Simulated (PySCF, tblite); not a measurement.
# C5H14GeSi2: geometry, infrared bands and NMR shifts

Aim: predict the infrared bands and NMR shifts of C5H14GeSi2 (`C=C[Si@@H](/C=C/C)[SiH2][GeH3]`).

The runs use tblite 0.8.0 and PySCF 2.14.0, with density-fitted response routines of our own; the level of theory stands in each step. All values are computed, except where a source is named. Atoms are numbered from 0 throughout.

## 1. Starting geometry

22 atoms, charge 0, multiplicity 1; geometry from: force field or distance geometry start.

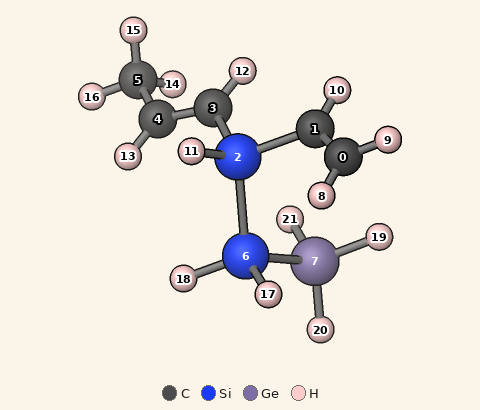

As it starts; carbon dark grey, silicon blue, germanium purple, hydrogen pink, atoms numbered.

## 2. Relaxing the molecule with GFN2-xTB

Job settings and geometry (Å):

```
{"job": {"kind": "relax", "xc": "GFN2-xTB", "basis": "xTB"}, "charge": 0, "multiplicity": 1}
C      0.503100     3.187300    -1.291800
C     -0.187000     2.046200    -1.281500
Si    -0.374800     1.075300     0.295300
C     -1.379700    -0.433200    -0.052500
C     -1.659100    -1.311900     0.940100
C     -2.458900    -2.548000     0.653600
Si     1.627400     0.482800     1.049400
Ge     2.629400    -0.890800    -0.510000
H      0.950000     3.587200    -0.386500
H      0.598600     3.738800    -2.215600
H     -0.626400     1.657800    -2.188100
H     -1.071700     1.903000     1.298200
H     -1.733600    -0.617300    -1.046600
H     -1.299700    -1.130100     1.941400
H     -1.933300    -3.165600    -0.094000
H     -3.462500    -2.272100     0.285900
H     -2.571700    -3.129900     1.594800
H      2.451600     1.672600     1.259700
H      1.472300    -0.246800     2.326200
H      2.771000    -0.119900    -1.843300
H      4.017500    -1.327000    -0.003100
H      1.727000    -2.139100    -0.732500
```

The run is started by

```
$ OMP_NUM_THREADS=1 python probes_run.py task.json out
```

This one command runs all jobs of the session in turn.

The program printed:

```text
step      E/eV     max force
  0    -628.97785    1.894
  1    -629.07682    1.597
  2    -629.14569    0.589
  3    -629.20554    0.474
  4    -629.24694    0.585
  5    -629.28418    0.441
  6    -629.31083    0.367
  7    -629.32949    0.402
  8    -629.34448    0.427
  9    -629.35729    0.227
 10    -629.36428    0.175
 11    -629.36841    0.203
 12    -629.37238    0.182
 13    -629.37628    0.205
 14    -629.38038    0.194
 15    -629.38362    0.152
 16    -629.38528    0.102
 17    -629.38581    0.042
 18    -629.38607    0.048
 19    -629.38645    0.062
 20    -629.38698    0.079
 21    -629.38755    0.073
 22    -629.38794    0.044
 23    -629.38819    0.035
 24    -629.38839    0.034
 25    -629.38858    0.037
 26    -629.38875    0.028
 27    -629.38889    0.027
 28    -629.38904    0.030
 29    -629.38922    0.033
 30    -629.38943    0.030
 31    -629.38961    0.027
 32    -629.38980    0.040
 33    -629.39002    0.057
 34    -629.39035    0.061
 35    -629.39075    0.051
 36    -629.39116    0.053
 37    -629.39155    0.044
 38    -629.39195    0.061
 39    -629.39243    0.069
 40    -629.39300    0.059
 41    -629.39354    0.058
 42    -629.39397    0.059
 43    -629.39431    0.046
 44    -629.39459    0.054
 45    -629.39480    0.043
 46    -629.39498    0.031
 47    -629.39518    0.036
 48    -629.39548    0.057
 49    -629.39589    0.073
 50    -629.39636    0.065
 51    -629.39676    0.048
 52    -629.39707    0.046
 53    -629.39741    0.061
 54    -629.39783    0.081
 55    -629.39831    0.075
 56    -629.39874    0.052
 57    -629.39911    0.050
 58    -629.39951    0.056
 59    -629.40010    0.081
 60    -629.40102    0.104
 61    -629.40228    0.099
 62    -629.40275    0.159
 63    -629.40498    0.140
 64    -629.40650    0.117
 65    -629.41046    0.155
 66    -629.41238    0.117
 67    -629.41646    0.127
 68    -629.42069    0.149
 69    -629.42286    0.125
 70    -629.42462    0.162
 71    -629.42712    0.153
 72    -629.42980    0.130
 73    -629.43558    0.129
 74    -629.43827    0.139
 75    -629.44290    0.133
 76    -629.44695    0.136
 77    -629.45155    0.144
 78    -629.45362    0.189
 79    -629.45192    0.253
 80    -629.45618    0.060
 81    -629.45664    0.049
 82    -629.45801    0.084
 83    -629.45886    0.098
 84    -629.46048    0.077
 85    -629.46127    0.054
 86    -629.46183    0.052
 87    -629.46230    0.049
 88    -629.46282    0.049
 89    -629.46334    0.066
 90    -629.46388    0.082
 91    -629.46439    0.069
 92    -629.46488    0.054
 93    -629.46527    0.034
 94    -629.46561    0.056
 95    -629.46596    0.067
 96    -629.46633    0.050
 97    -629.46665    0.041
 98    -629.46694    0.038
 99    -629.46724    0.039
100    -629.46766    0.052
101    -629.46819    0.049
102    -629.46873    0.048
103    -629.46918    0.053
104    -629.46960    0.055
105    -629.47000    0.044
106    -629.47032    0.034
107    -629.47053    0.030
108    -629.47068    0.027
109    -629.47086    0.029
110    -629.47111    0.042
111    -629.47139    0.041
112    -629.47161    0.037
113    -629.47177    0.035
114    -629.47192    0.030
115    -629.47206    0.023
116    -629.47218    0.021
117    -629.47228    0.022
118    -629.47239    0.028
119    -629.47258    0.043
120    -629.47290    0.054
121    -629.47331    0.049
122    -629.47369    0.046
123    -629.47400    0.038
124    -629.47427    0.035
125    -629.47458    0.061
126    -629.47494    0.039
127    -629.47529    0.041
128    -629.47564    0.042
129    -629.47606    0.046
130    -629.47660    0.070
131    -629.47707    0.046
132    -629.47741    0.035
133    -629.47764    0.038
134    -629.47794    0.051
135    -629.47844    0.079
136    -629.47919    0.075
137    -629.47992    0.048
138    -629.48043    0.041
139    -629.48077    0.047
140    -629.48110    0.056
141    -629.48146    0.037
142    -629.48182    0.054
143    -629.48206    0.031
144    -629.48231    0.044
145    -629.48271    0.029
146    -629.48289    0.028
147    -629.48314    0.025
148    -629.48334    0.022
149    -629.48353    0.025
150    -629.48366    0.022
151    -629.48375    0.020
152    -629.48384    0.031
153    -629.48396    0.031
154    -629.48409    0.026
155    -629.48419    0.024
156    -629.48428    0.024
157    -629.48438    0.028
158    -629.48452    0.033
159    -629.48466    0.026
160    -629.48480    0.028
161    -629.48496    0.029
162    -629.48518    0.047
163    -629.48545    0.054
164    -629.48572    0.046
165    -629.48595    0.034
166    -629.48614    0.039
167    -629.48637    0.040
168    -629.48668    0.041
169    -629.48715    0.051
170    -629.48754    0.057
171    -629.48814    0.077
172    -629.48878    0.072
173    -629.48886    0.116
174    -629.48983    0.057
175    -629.49016    0.038
176    -629.49070    0.057
177    -629.49121    0.084
178    -629.49189    0.079
179    -629.49287    0.060
180    -629.49388    0.058
181    -629.49461    0.084
182    -629.49533    0.065
183    -629.49609    0.055
184    -629.49658    0.051
185    -629.49713    0.065
186    -629.49764    0.044
187    -629.49800    0.049
188    -629.49824    0.057
189    -629.49855    0.069
190    -629.49886    0.037
191    -629.49926    0.037
192    -629.49948    0.048
193    -629.49990    0.047
194    -629.50048    0.053
195    -629.50110    0.055
196    -629.50162    0.093
197    -629.50191    0.114
198    -629.50256    0.113
199    -629.50305    0.096
200    -629.50346    0.037
201    -629.50380    0.034
202    -629.50405    0.036
203    -629.50431    0.037
204    -629.50451    0.044
205    -629.50470    0.036
206    -629.50491    0.029
207    -629.50530    0.037
208    -629.50561    0.049
209    -629.50611    0.068
210    -629.50649    0.062
211    -629.50685    0.049
212    -629.50714    0.031
213    -629.50740    0.028
214    -629.50761    0.051
215    -629.50779    0.043
216    -629.50798    0.041
217    -629.50830    0.032
218    -629.50849    0.029
219    -629.50872    0.033
220    -629.50887    0.032
221    -629.50898    0.026
222    -629.50909    0.025
223    -629.50920    0.022
224    -629.50934    0.019
225    -629.50942    0.017
226    -629.50948    0.013
227    -629.50951    0.010
228    -629.50954    0.009
```

Relaxation path: (not every step is listed)

```
step  energy from step 0 (eV)  largest force (eV/Å)
   0                   0.0000                1.8940
   1                  -0.0990                1.5969
   2                  -0.1678                0.5893
   3                  -0.2277                0.4736
   4                  -0.2691                0.5848
   5                  -0.3063                0.4409
   6                  -0.3330                0.3675
   7                  -0.3516                0.4023
   8                  -0.3666                0.4266
  29                  -0.4114                0.0332
  50                  -0.4185                0.0654
  71                  -0.4493                0.1533
  92                  -0.4870                0.0541
 113                  -0.4939                0.0347
 134                  -0.5001                0.0515
 155                  -0.5063                0.0243
 176                  -0.5128                0.0567
 197                  -0.5241                0.1142
 218                  -0.5306                0.0286
 223                  -0.5313                0.0218
 224                  -0.5315                0.0188
 225                  -0.5316                0.0167
 226                  -0.5316                0.0134
 227                  -0.5317                0.0099
 228                  -0.5317                0.0090
```

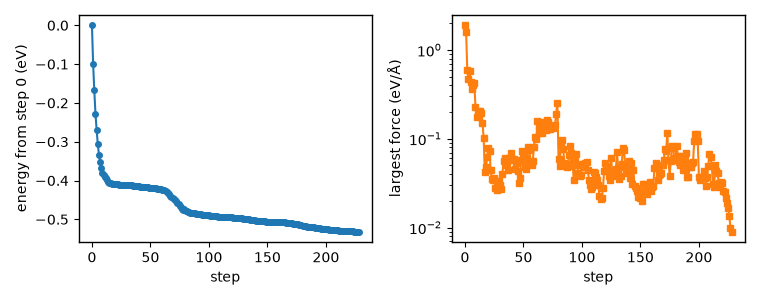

Energy and largest force along the relaxation.

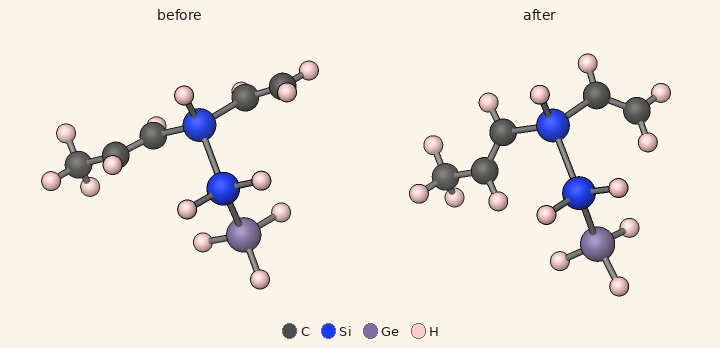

Before and after, at one scale.

Distances of close pairs at the start and the end, largest changes first:

```
   bond  before (Å)  after (Å)  change (Å)
Si2–Si6       2.220      2.323      +0.103
Ge7–H21       1.556      1.504      -0.052
Ge7–H19       1.547      1.504      -0.043
 Si2–C3       1.846      1.886      +0.041
Si6–Ge7       2.307      2.343      +0.036
Ge7–H20       1.541      1.506      -0.035
 C1–Si2       1.861      1.893      +0.031
  C3–C4       1.355      1.326      -0.029
```

The next job starts from the end point, and lists it.

## 3. Infrared spectrum with GFN2-xTB

Job settings and geometry (Å):

```
{"job": {"kind": "ir", "xc": "GFN2-xTB", "basis": "xTB"}, "charge": 0, "multiplicity": 1}
C      0.604593     2.549044    -1.708448
C     -0.503538     2.291925    -1.033499
Si    -0.572582     1.338264     0.599889
C     -1.720668    -0.133040     0.326618
C     -1.378006    -1.402199     0.500514
C     -2.269546    -2.576424     0.275221
Si     1.544356     0.670752     1.284568
Ge     2.622686    -0.814540    -0.172132
H      1.573006     2.223135    -1.356229
H      0.610350     3.093397    -2.641267
H     -1.442890     2.647785    -1.441758
H     -1.242984     2.230773     1.570369
H     -2.733136     0.074880    -0.002498
H     -0.373725    -1.651370     0.829876
H     -1.843133    -3.226486    -0.489097
H     -3.261422    -2.262557    -0.042428
H     -2.359199    -3.162763     1.189873
H      2.453914     1.811020     1.472246
H      1.508777     0.018919     2.602598
H      2.722086    -0.366168    -1.603896
H      4.051717    -1.158911     0.153659
H      1.998934    -2.176049    -0.315028
```

The program printed:

```text
mode    cm-1     km/mol
  1     -61.1      0.12
  2      25.4      0.10
  3      33.4      0.10
  4      62.1      0.27
  5      70.8      0.14
  6      89.0      0.59
  7     110.1      1.50
  8     126.5      1.17
  9     165.8      1.50
 10     229.1      4.58
 11     248.3      9.95
 12     316.6     40.47
 13     326.1     17.86
 14     336.3     10.43
 15     373.9     14.21
 16     385.5      0.57
 17     407.5      3.34
 18     460.9     10.00
 19     483.5     26.35
 20     575.3      4.18
 21     585.9    477.97
 22     634.6    299.54
 23     640.8     83.50
 24     690.8      4.66
 25     718.3    120.66
 26     780.3    107.26
 27     808.0    514.52
 28     852.7    249.93
 29     898.1    130.83
 30     901.5    117.78
 31     918.9     20.92
 32     986.3     13.29
 33    1001.4     12.22
 34    1002.8     16.48
 35    1021.4     14.60
 36    1030.8      0.64
 37    1096.0     12.64
 38    1235.7      2.93
 39    1265.3      4.43
 40    1300.1      0.35
 41    1397.7      4.75
 42    1419.8      3.18
 43    1473.7      4.82
 44    1480.5     12.31
 45    1667.5     15.25
 46    1687.0     70.90
 47    1896.2    269.20
 48    1985.5    544.18
 49    1995.1    453.56
 50    2105.7    368.43
 51    2170.4    453.27
 52    2175.0    234.58
 53    2993.6     21.11
 54    3003.0     32.79
 55    3009.2     24.25
 56    3014.0     15.92
 57    3018.8     76.70
 58    3037.3     60.71
 59    3056.9     40.53
 60    3076.2     80.69
```

The strongest bands and the atoms that carry them (share of the mass-weighted mode):

```
cm⁻¹  km/mol                         atoms
 586   478.0                      H11 71 %
 635   299.5  H18 29 %, H17 23 %, H11 22 %
 808   514.5  H17 34 %, H18 33 %, H20 10 %
1896   269.2  H20 40 %, H21 32 %, H19 28 %
1986   544.2            H20 55 %, H21 38 %
1995   453.6            H19 66 %, H21 29 %
2106   368.4                      H11 97 %
2170   453.3            H18 63 %, H17 33 %
```

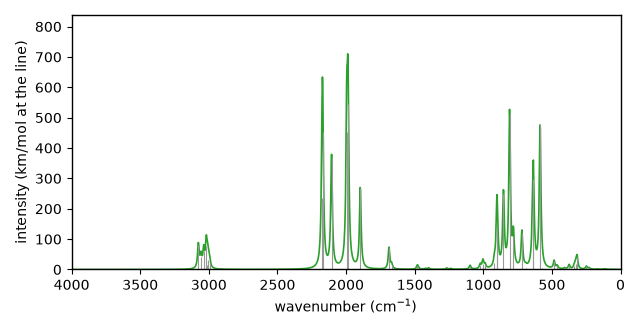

The infrared spectrum from these modes, unscaled. Lines are broadened to a width of 14 cm⁻¹ (Lorentzian).

## 4. NMR shieldings: PBE0/pcSseg-1

Same as in step 3 but for these lines:

```diff
@@ -1,2 +1,2 @@
-{"job": {"kind": "ir", "xc": "GFN2-xTB", "basis": "xTB"}, "charge": 0, "multiplicity": 1}
+{"job": {"kind": "nmr", "xc": "PBE0", "basis": "pcSseg-1"}, "charge": 0, "multiplicity": 1}
 C      0.604593     2.549044    -1.708448
```

Level: GIAO PBE0/pcSseg-1 NMR shielding, non-relativistic, gas phase.

The program printed:

```text
coarse grid: 80752 points
cycle   1  E = -2853.7977337516  dE = -1.646e-01  |g| = 9.200e-01  |ddm| = 4.247e+00
cycle   2  E = -2853.7791708372  dE =  1.856e-02  |g| = 9.044e-01  |ddm| = 1.026e+00
cycle   3  E = -2853.8795341926  dE = -1.004e-01  |g| = 9.972e-02  |ddm| = 6.755e-01
cycle   4  E = -2853.8804780115  dE = -9.438e-04  |g| = 6.880e-02  |ddm| = 1.440e-01
cycle   5  E = -2853.8817378864  dE = -1.260e-03  |g| = 6.649e-03  |ddm| = 6.311e-02
cycle   6  E = -2853.8817482807  dE = -1.039e-05  |g| = 1.879e-03  |ddm| = 9.382e-03
cycle   7  E = -2853.8817491144  dE = -8.337e-07  |g| = 5.501e-04  |ddm| = 2.116e-03
final grid: 168144 points
cycle   8  E = -2853.8817735249  dE = -8.984e-08  |g| = 6.081e-04  |ddm| = 3.227e-03
cycle   9  E = -2853.8817734881  dE =  3.679e-08  |g| = 7.163e-04  |ddm| = 1.333e-03
cycle  10  E = -2853.8817736244  dE = -1.363e-07  |g| = 5.535e-05  |ddm| = 6.918e-04
cycle  11  E = -2853.8817736251  dE = -7.149e-10  |g| = 1.898e-05  |ddm| = 6.124e-05
converged SCF energy = -2853.8817736251

GIAO shielding tensors (ppm)
atom      isotropic    diamagn.    paramagn.     s11        s22        s33       span
  0 C       44.610     255.567    -210.957    -76.181     49.951    160.061    236.243
  1 C       43.343     263.302    -219.960    -75.040     30.536    174.533    249.573
  2 Si     390.218     882.993    -492.775    346.366    404.199    420.090     73.724
  3 C       54.404     263.615    -209.211    -50.876     56.739    157.350    208.227
  4 C       31.000     259.170    -228.170    -91.761     32.561    152.200    243.961
  5 C      160.118     246.878     -86.760    146.532    147.250    186.572     40.039
  6 Si     481.430     882.639    -401.209    475.577    477.651    491.062     15.485
  7 Ge    1697.301    2758.918   -1061.617   1663.377   1680.154   1748.372     84.995
  8 H       25.722      33.937      -8.215     22.127     25.209     29.831      7.704
  9 H       25.389      28.789      -3.400     22.991     24.559     28.618      5.627
 10 H       25.035      30.969      -5.934     23.297     24.444     27.363      4.066
 11 H       26.698      29.717      -3.019     23.851     24.259     31.985      8.133
 12 H       25.532      33.784      -8.252     23.658     24.680     28.258      4.600
 13 H       25.335      37.237     -11.901     20.891     24.157     30.958     10.067
 14 H       29.609      29.071       0.538     25.575     28.401     34.851      9.276
 15 H       29.884      28.945       0.938     26.242     29.070     34.339      8.097
 16 H       29.665      27.185       2.480     25.864     27.668     35.463      9.598
 17 H       28.143      30.134      -1.990     24.371     25.502     34.557     10.187
 18 H       28.183      30.359      -2.176     24.683     25.470     34.397      9.714
 19 H       28.505      31.464      -2.959     21.464     23.896     40.155     18.691
 20 H       28.321      29.707      -1.386     21.628     22.085     41.249     19.621
 21 H       28.517      31.650      -3.133     21.135     24.062     40.355     19.220
```

Wall time 1.8 min (1 thread of Arm Neoverse N1, shared host); peak memory 1.2 GiB.

The references, computed at this level on geometries of the same kind, shield at (ppm): 1H TMS 31.72, 13C TMS 186.9, 29Si TMS 349.2, 73Ge GeMe4 1331. Their shielding less the atom's gives the shift. The references are single molecules in the gas phase. Atoms listed in one row are averaged.

```
        atoms                              environment  σ (ppm)  δ (ppm)
           C4                                alkene CH     31.0    155.9
           C1                                alkene CH     43.3    143.6
           C0                     terminal =CH2 carbon     44.6    142.3
           C3                                alkene CH     54.4    132.5
           C5                    allylic methyl carbon    160.1     26.8
          H10                 hydrogen on an alkene CH    25.03     6.68
          H13                 hydrogen on an alkene CH    25.34     6.38
           H9       hydrogen on a terminal =CH2 carbon    25.39     6.33
          H12                 hydrogen on an alkene CH    25.53     6.18
           H8       hydrogen on a terminal =CH2 carbon    25.72     5.99
          H11  hydrogen on a silicon bonded to 2 C, Si    26.70     5.02
          H17   hydrogen on a silicon bonded to Ge, Si    28.14     3.57
          H18   hydrogen on a silicon bonded to Ge, Si    28.18     3.53
H19, H20, H21     hydrogen on a germanium bonded to Si    28.45     3.27
H14, H15, H16     hydrogen on an allylic methyl carbon    29.72     2.00
          Si2             silicon bonded to 2 C, Si, H    390.2    -41.1
          Si6            silicon bonded to Ge, Si, 2 H    481.4   -132.3
          Ge7              germanium bonded to Si, 3 H     1697     -366
```

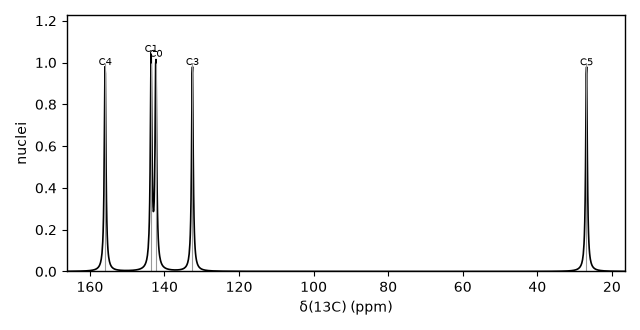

13C lines at the computed shifts, without couplings. Lines are broadened to a width of 0.52 ppm (Lorentzian).

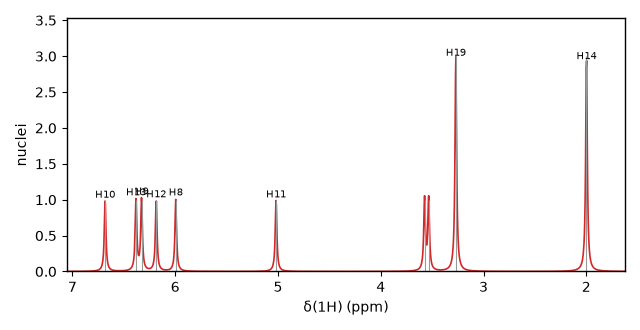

1H lines at the computed shifts, without couplings. Lines are broadened to a width of 0.02 ppm (Lorentzian).

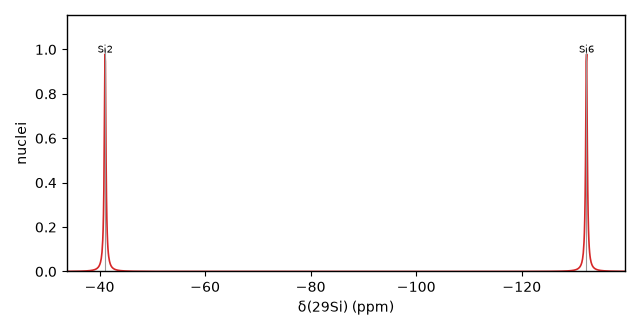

29Si lines at the computed shifts, without couplings. Lines are broadened to a width of 0.36 ppm (Lorentzian).

Charges from the same density, by scheme (e):

```
atoms  Mulliken    IAO  Hirshfeld  ESP fit
   C0     -0.16  -0.28      -0.09    -0.37
   C1     -0.47  -0.41      -0.14    -0.23
  Si2      0.68   0.64       0.27     0.29
   C3     -0.39  -0.44      -0.15    -0.49
   C4     -0.26  -0.10      -0.03     0.15
   C5     -0.20  -0.43      -0.11    -0.45
  Si6      0.00   0.13       0.15     0.10
  Ge7     -0.14   0.18       0.19     0.10
```

Mulliken charges:

C0 -0.16; C1 -0.47; Si2 0.68; C3 -0.39; C4 -0.26; C5 -0.20; Si6 0.00; Ge7 -0.14; H8 0.14; H9 0.12; H10 0.13; H11 -0.05; H12 0.11; H13 0.14; H14 0.13; H15 0.11; H16 0.13; H17 -0.01; H18 -0.01; H19 0.00; H20 0.01; H21 0.00

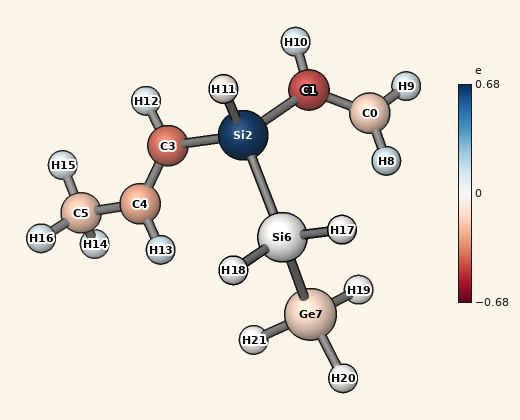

Mulliken charges, as colours on the atoms.

Mayer bond orders: C0–C1 2.00, C1–Si2 0.88, Si2–C3 0.89, C3–C4 1.92, C4–C5 1.07, Si2–Si6 0.89, Si6–Ge7 0.89.

## 5. Results

| quantity | value |
| --- | --- |
| strongest single infrared mode (GFN2-xTB) | 1986 cm⁻¹, 544 km/mol |
| zero-point energy (GFN2-xTB) | 98.4 kcal/mol |
| 13C shifts against TMS (PBE0/pcSseg-1) | 155.9, 143.6, 142.3, 132.5, 26.8 ppm |
| 1H shifts against TMS (PBE0/pcSseg-1, means over atoms taken as alike) | 6.68, 6.38, 6.33, 6.18, 5.99, 5.02, 3.57, 3.53, 3.27, 2.00 ppm |
| 29Si shifts against TMS (PBE0/pcSseg-1) | -41.1, -132.3 ppm |
| 73Ge shifts against GeMe4 (PBE0/pcSseg-1) | -366 ppm |

Relaxing lowered the energy by 0.532 eV in 228 steps; the close pair that moved most is Si2–Si6, from 2.220 to 2.323 Å. The lowest mode is imaginary (61i cm⁻¹), so the xTB geometry is not a minimum. The strongest single mode, at 1986 cm⁻¹, moves mainly H20 and H21. Unscaled tight-binding wavenumbers are off by several per cent, some by more. Its intensities can rank the bands wrongly. Spin-orbit coupling is left out, which matters for shieldings and couplings at and beside the heavy atoms.
